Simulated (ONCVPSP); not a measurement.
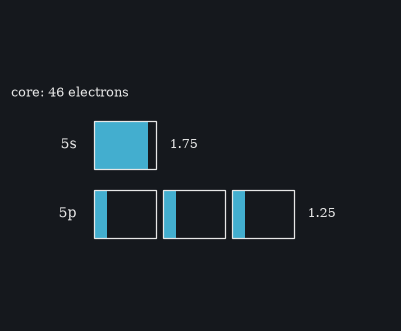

*The valence shells of the reference configuration: a box for each of the 2l + 1 orbitals, shaded by the share of the shell that is filled, with the electron count at the right. The shells are those of the unaltered input.*

Run report: In, pseudopotential generation

- system: indium (In, Z = 49), core [Kr] 4d10, reference valence 5s1.75 5p1.25, valence charge 3. (This line and the method describe the unaltered input from which the odd one was made.)
- method: ONCV potential, LDA (Perdew-Wang 92), scalar-relativistic, made with ONCVPSP 4.0.1

What the run reported:

- outcome: ended with an error
- hardware: 1 CPU thread, shared host

Diagnosis:

This input holds a deliberate fault: qcut of l = 0 set to 18.00. The generator stopped with the message “ERROR pspot: first pseudo wave function has node, program will stop”. In words: the optimised pseudo-wave of the first projector has a node, so the radial equation cannot be inverted for a potential. It was at work on the s channel when it stopped.

Input file:
```
# ATOM AND REFERENCE CONFIGURATION
# atsym  z   nc   nv     iexc    psfile
  In 49.00    9    2  -001012      upf
#
#   n    l    f
    1    0    2.00
    2    0    2.00
    2    1    6.00
    3    0    2.00
    3    1    6.00
    3    2   10.00
    4    0    2.00
    4    1    6.00
    4    2   10.00
    5    0    1.75
    5    1    1.25
#
# PSEUDOPOTENTIAL AND OPTIMIZATION
# lmax
    2
#
#   l,   rc,      ep,       ncon, nbas, qcut
    0    1.90    0.00    4    7   18.00
    1    2.75    0.00    4    7    2.90
    2    2.70    0.45    3    7    4.00
#
# LOCAL POTENTIAL
# lloc, lpopt,  rc(5),   dvloc0
    4    5    1.65    0.00
#
# VANDERBILT-KLEINMAN-BYLANDER PROJECTORs
# l, nproj, debl
    0    3    1.60
    1    1    1.10
    2    2    3.50
#
# MODEL CORE CHARGE
# icmod, fcfact, rcfact
    0    0.00    0.00
#
# LOG DERIVATIVE ANALYSIS
# epsh1, epsh2, depsh
   -2.00    5.00    0.02
#
# OUTPUT GRID
# rlmax, drl
    6.00    0.01
#
# TEST CONFIGURATIONS
# ncnf
    4
# nvcnf
#   n    l    f
    2
    5    0    2.00
    5    1    1.00
#
    2
    5    0    2.00
    5    1    0.00
#
    2
    5    0    1.00
    5    1    0.00
#
    2
    5    0    2.00
    5    1    0.50
#
```

Command:
```bash
oncvpsp.x < In.dat > In.out
```

Output (extracts):
```
ONCVPSP  (Optimized Norm-Conservinng Vanderbilt PSeudopotential)
scalar-relativistic version 4.0.1

#   n    l    f        energy (Ha)
    1    0    2.00    -1.0187492E+03
    2    0    2.00    -1.5258274E+02
    2    1    6.00    -1.3703841E+02
    3    0    2.00    -2.8947017E+01
    3    1    6.00    -2.3856306E+01
    3    2   10.00    -1.5928437E+01
    4    0    2.00    -4.4062992E+00
    4    1    6.00    -2.8843040E+00
    4    2   10.00    -7.0325709E-01
    5    0    1.75    -3.2144553E-01
    5    1    1.25    -1.0595762E-01

Reference configufation results
  iterations    23
  all-electron total energy (Ha)   -5.87639359D+03

Begin loop to  construct optimized pseudo wave functions
and semi-local pseudopoentials for all angular momenta

   Wellstate for l =  0  n =  6
     eigenvalue =   1.2786
     asymptotic potential =   1.7786
     half-point radius =  3.1993

   Wellstate for l =  0  n =  7
     eigenvalue =   2.8786
     asymptotic potential =   3.3786
     half-point radius =  3.5062

Calculating optimized projector #   1

 for l=   0

    Fraction of norm inside rc  0.241911
    Optimizing pswf for qcut=  18.00 a_B^-1,  ecut= 162.02 Ha
    Residual kinetic energy error=  3.66D-14 Ha
 ERROR pspot:  first pseudo wave function has node,          program will stop
 ERROR pspot: try changing psp parameters for this l
```

The ONCVPSP run behind this lasted 0.23 s of wall time on one thread (processor not recorded).
